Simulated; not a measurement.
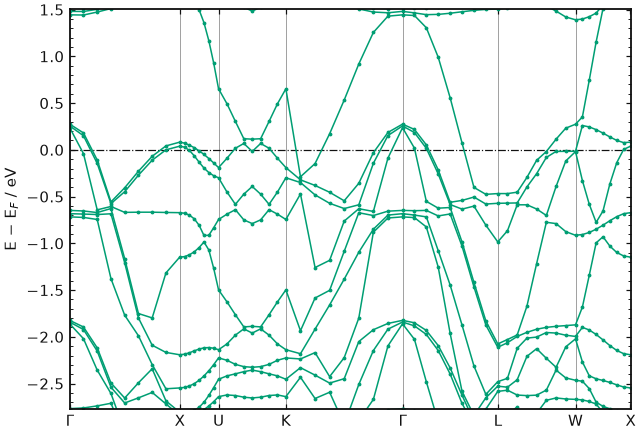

Simulated data, not a measurement (program: the program).

Band structure. Energies are counted from the Fermi level. The path runs straight from each named point to the next.

Which Bravais lattice do the labels of the path belong to?

A face-centred cubic lattice: the path Γ–X–U–K–Γ–L–W–X runs through the special points of its Brillouin zone.

This input was run:

```
crystal:
  lattice:
    - [0.0, 2.334986, 2.334986]
    - [2.334986, 0.0, 2.334986]
    - [2.334986, 2.334986, 0.0]
  atoms:
    - { symbol: Cu, position: [0.0, 0.0, 0.0], spin: 1, spin_axis: [0.0, 0.70711, 0.70711] }
    - { symbol: O, position: [0.25, 0.25, 0.25] }
    - { symbol: O, position: [0.75, 0.75, 0.75] }
kpoints:
  mp_grid: { grid: [8, 8, 8], shift: [0, 0, 0] }
  band_path:
    path:
      - [0.0, 0.0, 0.0]
      - [0.5, 0.0, 0.5]
      - [0.625, 0.25, 0.625]
      - [0.375, 0.375, 0.75]
      - [0.0, 0.0, 0.0]
      - [0.5, 0.5, 0.5]
      - [0.5, 0.25, 0.75]
      - [0.5, 0.0, 0.5]
    npoints: 8
magnetization:
  noncollinear: true
  spin_orbit: true
scf:
  occupations: { method: fermi_dirac }
  lower_state_search: "off"
  max_iter: 200
hamiltonian:
  pseudopotentials: { kind: paw_fr }
  xc: r2scan
basis:
  ecutwfc: 500
  fft_grid_basis: typed
output:
  forces: true
  stress: true
  eigenvalues: true
  bader: true
  populations: true
  elf: true
  write_potential: true
  volumetric_format: npy
  dos:
    e_range: [-12, 8]
    de: 0.05
    projected: { site_lists: { Cu: [Cu], O: [O] } }
    method: { smearing: { sigma: 0.1, scheme: gaussian } }
checkpoint:
  read: saved_state
```

Metal, semiconductor or insulator?

A metal: 4 spinor bands cross the Fermi level along this path.

By band count a gap could open at this filling. What closes it?

The last band that the electron count would fill rises to 0.28 eV above the Fermi level at Γ, leaving holes there, and the next band dips to 0.48 eV below it between Γ and L, holding electrons: an overlap of 0.75 eV.

The run is magnetic, with a net spin moment of 2.6 μB a cell, so time reversal doesn't pair the spinor levels. The structure was built from a prototype or by substitution, so it need not be a known phase. The cell is at 19 GPa in this functional.

Run time: the run behind this (3 atoms in its input) took 21 s of wall time on 2 threads (processor not recorded). The program was a development build.
